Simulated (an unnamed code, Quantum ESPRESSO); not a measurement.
# Quantum ESPRESSO and the unnamed code on the carriers of CdSiN2 (invented, alpha-NaFeO2 type)

Aim: do two plane-wave programs agree on the gap, masses and deformation potentials of CdSiN2 (invented, alpha-NaFeO2 type)?

Method: DFT PBE, scalar-relativistic, plane waves, GBRV ultrasoft pseudopotentials, in the first sound run; inputs show where later runs differ, in Quantum ESPRESSO 7.5 and the unnamed code.

### Step 1. Set-up

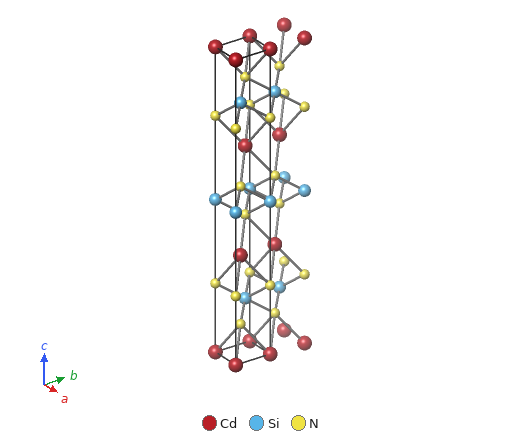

Start, viewed slightly off an axis; cadmium red, silicon blue, nitrogen yellow. 1×2×1 cells are drawn. This picture shows the conventional cell, with its axes. Bonds to atoms that aren't drawn are left out. Some periodic images of atoms are drawn too.

### Step 2. Ground state, Quantum ESPRESSO

The self-consistent density of the unstrained cell, on which its band runs build.

Input file scf.in:

```
&CONTROL
  calculation = 'scf'
  prefix      = 'x'
  outdir      = './tmp'
  pseudo_dir  = './pseudo'
  tprnfor     = .true.
  tstress     = .true.
/
&SYSTEM
  ibrav       = 0
  nat         = 4
  ntyp        = 3
  ecutwfc     = 45.0
  ecutrho     = 270.0
  occupations = 'fixed'
  nbnd        = 15
/
&ELECTRONS
  conv_thr         = 1.0d-12
  mixing_beta      = 0.7
  electron_maxstep = 100
/
ATOMIC_SPECIES
 Cd    112.4140  Cd.upf
 Si     28.0850  Si.upf
 N      14.0070  N.upf
CELL_PARAMETERS angstrom
     1.461696236    0.843910716    5.552166746
    -1.461696236    0.843910716    5.552166746
     0.000000000   -1.687821430    5.552166746
ATOMIC_POSITIONS crystal
 Cd     0.000000000   0.000000000   0.000000000
 Si     0.500000000   0.500000000   0.500000000
 N      0.225328850   0.225328850   0.225328850
 N      0.774671150   0.774671150   0.774671150
K_POINTS automatic
 12 12 12 0 0 0
```

Run with:

```console
> OMP_NUM_THREADS=1 mpirun -n 4 pw.x -nk 4 -in scf.in > scf.out
```

The program printed:

```text
Program PWSCF v.7.5

     This program is part of the open-source Quantum ESPRESSO suite
     for quantum simulation of materials; please cite
         "P. Giannozzi et al., J. Phys.:Condens. Matter 21 395502 (2009);
         "P. Giannozzi et al., J. Phys.:Condens. Matter 29 465901 (2017);
         "P. Giannozzi et al., J. Chem. Phys. 152 154105 (2020);
     in publications or presentations arising from this work. More details at

     Message from routine setup:
     using ibrav=0 with symmetry is DISCOURAGED, use correct ibrav instead

     G-vector sticks info
     --------------------
     sticks:   dense  smooth     PW     G-vecs:    dense   smooth      PW
     Sum        1265     843    281                20761    11331    2289

     Using Slab Decomposition

     bravais-lattice index     =            0
     lattice parameter (alat)  =      10.9662  a.u.
     unit-cell volume          =     277.3090 (a.u.)^3
     number of atoms/cell      =            4
     number of atomic types    =            3
     number of electrons       =        26.00
     number of Kohn-Sham states=           15
     kinetic-energy cutoff     =      45.0000  Ry
     charge density cutoff     =     270.0000  Ry
     scf convergence threshold =      1.0E-12
     mixing beta               =       0.7000
     number of iterations used =            8  plain     mixing
     Exchange-correlation= SLA  PW   PBE  PBE
                           (   1   4   3   4   0   0   0)

     celldm(1)=  10.966160  celldm(2)=   0.000000  celldm(3)=   0.000000
     celldm(4)=   0.000000  celldm(5)=   0.000000  celldm(6)=   0.000000

     crystal axes: (cart. coord. in units of alat)
               a(1) = (   0.251884   0.145426   0.956768 )
               a(2) = (  -0.251884   0.145426   0.956768 )
               a(3) = (   0.000000  -0.290851   0.956768 )

     reciprocal axes: (cart. coord. in units 2 pi/alat)
               b(1) = (  1.985037  1.146062  0.348395 )
               b(2) = ( -1.985037  1.146062  0.348395 )
               b(3) = (  0.000000 -2.292123  0.348395 )

     PseudoPot. # 1 for Cd read from file:
     ./pseudo/Cd.upf
     Pseudo is Ultrasoft + core correction, Zval = 12.0
     Using radial grid of  889 points,  6 beta functions with:
                l(1) =   0
                l(2) =   0
                l(3) =   1
                l(4) =   1
                l(5) =   2
                l(6) =   2
     Q(r) pseudized with  6 coefficients,  rinner =    1.000   1.000   1.000
                                                       1.000   1.000

     PseudoPot. # 2 for Si read from file:
     ./pseudo/Si.upf
     Pseudo is Ultrasoft + core correction, Zval =  4.0
     Using radial grid of  899 points,  6 beta functions with:
                l(1) =   0
                l(2) =   0
                l(3) =   1
                l(4) =   1
                l(5) =   2
                l(6) =   2
     Q(r) pseudized with  8 coefficients,  rinner =    0.900   0.900   0.900
                                                       0.900   0.900

     PseudoPot. # 3 for N  read from file:
     ./pseudo/N.upf
     Pseudo is Ultrasoft + core correction, Zval =  5.0
     Using radial grid of  729 points,  4 beta functions with:
                l(1) =   0
                l(2) =   0
                l(3) =   1
                l(4) =   1
     Q(r) pseudized with  8 coefficients,  rinner =    0.900   0.900   0.900

     atomic species   valence    mass     pseudopotential
     Cd               12.00   112.41400     Cd( 1.00)
     Si                4.00    28.08500     Si( 1.00)
     N                 5.00    14.00700     N ( 1.00)

     12 Sym. Ops., with inversion, found

   Cartesian axes

     site n.     atom                  positions (alat units)
         1        Cd     tau(   1) = (   0.0000000   0.0000000   0.0000000  )
         2        Si     tau(   2) = (   0.0000000   0.0000000   1.4351525  )
         3        N      tau(   3) = (  -0.0000000   0.0000000   0.6467625  )
         4        N      tau(   4) = (  -0.0000000   0.0000000   2.2235424  )

     number of k points=   189

     Number of k-points >= 100: set verbosity='high' to print them.

     Dense  grid:    20761 G-vectors     FFT dimensions: (  60,  60,  60)

     Smooth grid:    11331 G-vectors     FFT dimensions: (  48,  48,  48)

     Initial potential from superposition of free atoms

     starting charge      25.4993, renormalised to      26.0000

     negative rho (up, down):  2.240E-02 0.000E+00
     Starting wfcs are   21 randomized atomic wfcs

     per-process dynamical memory:    49.8 Mb

     Self-consistent Calculation

     iteration #  1     ecut=    45.00 Ry     beta= 0.70
     Davidson diagonalization with overlap
     ethr =  1.00E-02,  avg # of iterations =  2.3

     negative rho (up, down):  2.190E-02 0.000E+00

     total energy              =    -164.30496026 Ry
     estimated scf accuracy    <       0.65114226 Ry

     iteration #  2     ecut=    45.00 Ry     beta= 0.70
     Davidson diagonalization with overlap
     ethr =  2.50E-03,  avg # of iterations =  3.2

     negative rho (up, down):  2.268E-02 0.000E+00

     total energy              =    -164.42140833 Ry
     estimated scf accuracy    <       1.03718653 Ry

     iteration #  3     ecut=    45.00 Ry     beta= 0.70
     Davidson diagonalization with overlap
     ethr =  2.50E-03,  avg # of iterations =  2.0

     negative rho (up, down):  2.264E-02 0.000E+00

     total energy              =    -164.61399820 Ry
     estimated scf accuracy    <       0.04356413 Ry

     iteration #  4     ecut=    45.00 Ry     beta= 0.70
     Davidson diagonalization with overlap
     ethr =  1.68E-04,  avg # of iterations =  2.1

     negative rho (up, down):  2.282E-02 0.000E+00

     total energy              =    -164.62410258 Ry
     estimated scf accuracy    <       0.00120059 Ry

     iteration #  5     ecut=    45.00 Ry     beta= 0.70
     Davidson diagonalization with overlap
     ethr =  4.62E-06,  avg # of iterations =  4.8

     negative rho (up, down):  2.283E-02 0.000E+00

     total energy              =    -164.62443707 Ry
     estimated scf accuracy    <       0.00056704 Ry

     iteration #  6     ecut=    45.00 Ry     beta= 0.70
     Davidson diagonalization with overlap
     ethr =  2.18E-06,  avg # of iterations =  2.1

     negative rho (up, down):  2.285E-02 0.000E+00

     total energy              =    -164.62445545 Ry
     estimated scf accuracy    <       0.00010116 Ry

     iteration #  7     ecut=    45.00 Ry     beta= 0.70
     Davidson diagonalization with overlap
     ethr =  3.89E-07,  avg # of iterations =  3.2

     negative rho (up, down):  2.288E-02 0.000E+00

     total energy              =    -164.62448669 Ry
     estimated scf accuracy    <       0.00000377 Ry

     iteration #  8     ecut=    45.00 Ry     beta= 0.70
     Davidson diagonalization with overlap
     ethr =  1.45E-08,  avg # of iterations =  5.2

     negative rho (up, down):  2.288E-02 0.000E+00

     total energy              =    -164.62449062 Ry
     estimated scf accuracy    <       0.00000304 Ry

     iteration #  9     ecut=    45.00 Ry     beta= 0.70
     Davidson diagonalization with overlap
     ethr =  1.17E-08,  avg # of iterations =  2.0

     negative rho (up, down):  2.288E-02 0.000E+00

     total energy              =    -164.62449113 Ry
     estimated scf accuracy    <       0.00000005 Ry

     iteration # 10     ecut=    45.00 Ry     beta= 0.70
     Davidson diagonalization with overlap
     ethr =  1.77E-10,  avg # of iterations =  6.1

     negative rho (up, down):  2.288E-02 0.000E+00

     total energy              =    -164.62449121 Ry
     estimated scf accuracy    <       0.00000001 Ry

     iteration # 11     ecut=    45.00 Ry     beta= 0.70
     Davidson diagonalization with overlap
     ethr =  5.54E-11,  avg # of iterations =  2.3

     negative rho (up, down):  2.288E-02 0.000E+00

     total energy              =    -164.62449121 Ry
     estimated scf accuracy    <          9.4E-10 Ry

     iteration # 12     ecut=    45.00 Ry     beta= 0.70
     Davidson diagonalization with overlap
     ethr =  3.63E-12,  avg # of iterations =  3.8

     negative rho (up, down):  2.288E-02 0.000E+00

     total energy              =    -164.62449121 Ry
     estimated scf accuracy    <          3.1E-11 Ry

     iteration # 13     ecut=    45.00 Ry     beta= 0.70
     Davidson diagonalization with overlap
     ethr =  1.21E-13,  avg # of iterations =  4.8

     negative rho (up, down):  2.288E-02 0.000E+00

     total energy              =    -164.62449121 Ry
     estimated scf accuracy    <          1.1E-11 Ry

     iteration # 14     ecut=    45.00 Ry     beta= 0.70
     Davidson diagonalization with overlap
     ethr =  1.00E-13,  avg # of iterations =  2.0

     negative rho (up, down):  2.288E-02 0.000E+00

     End of self-consistent calculation

     Number of k-points >= 100: set verbosity='high' to print the bands.

     highest occupied, lowest unoccupied level (ev):    12.6837   13.6554

!    total energy              =    -164.62449121 Ry
     estimated scf accuracy    <          4.2E-14 Ry

     The total energy is the sum of the following terms:
     one-electron contribution =      -3.68258559 Ry
     hartree contribution      =      26.38966749 Ry
     xc contribution           =     -54.79749401 Ry
     ewald contribution        =    -132.53407910 Ry

     convergence has been achieved in  14 iterations

     negative rho (up, down):  2.288E-02 0.000E+00

     Forces acting on atoms (cartesian axes, Ry/au):

     atom    1 type  1   force =    -0.00000000    0.00000000    0.00000000
     atom    2 type  2   force =     0.00000000    0.00000000    0.00000000
     atom    3 type  3   force =    -0.00000000    0.00000000    0.00003255
     atom    4 type  3   force =     0.00000000   -0.00000000   -0.00003255

     Total force =     0.000046     Total SCF correction =     0.000000

     Computing stress (Cartesian axis) and pressure

     negative rho (up, down):  2.288E-02 0.000E+00
          total   stress  (Ry/bohr**3)                   (kbar)     P=        2.67
   0.00000975  -0.00000000   0.00000000            1.43       -0.00        0.00
  -0.00000000   0.00000975  -0.00000000           -0.00        1.43       -0.00
   0.00000000  -0.00000000   0.00003499            0.00       -0.00        5.15

     Writing all to output data dir ./tmp/x.save/ :
     XML data file, charge density, pseudopotentials, collected wavefunctions

   JOB DONE.
```

Elapsed: 69 s, on 4 MPI ranks of Arm Neoverse V2, shared host; peak memory 0.11 GiB; 4.6 min of CPU time.

Numbers from this step:

```
free energy                  : -2239.8303 eV
energy per atom              : -559.9576 eV
volume per atom              : 10.27 Å³
pressure                     : 0.2670 GPa
gap on the ground-state mesh : 0.9717 eV
```

At this level the gap is 0.97 eV on the k-mesh of the self-consistent run, which can miss the band edges.

(Continued in part 2 of 4.)

[Launcher and loader lines and one remark on files are left out of these logs.]

[Logs are printed without paths, hosts, clocks, repeated set-up lines and the standing remarks that a program may print on its own settings, such as how far it seeks lower states.]

[Hosts, paths, dates, database ids (printed as entryN), source tags and the programs' standing remarks are cut or masked in the printed files.]
